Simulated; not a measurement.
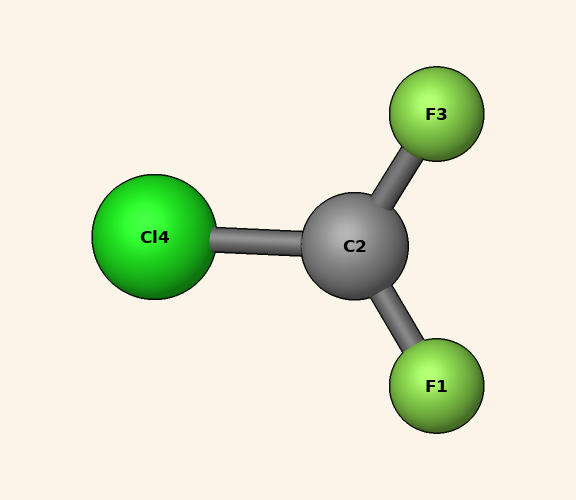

The questions are on Mulliken charges. The species has charge +1 and is a spin singlet. The geometry was computed by an optimisation with PBE0-D4/def2-TZVP. No frequency run is at hand to confirm it as a minimum. Method: RKS PBE0-D4/def2-TZVP.

Give the Mulliken charges atom by atom.

```tsv
atom	value (e)
F1	0.07
C2	0.50
F3	0.07
Cl4	0.36
```

Mulliken values depend strongly on the basis set and can even reverse the polarity of a bond.

Timing: the PBE0-D4/def2-TZVP run behind this (4 atoms in its input) took 12 s on 2 threads of Arm Neoverse V1. The host was shared with other jobs. The program was a development build.
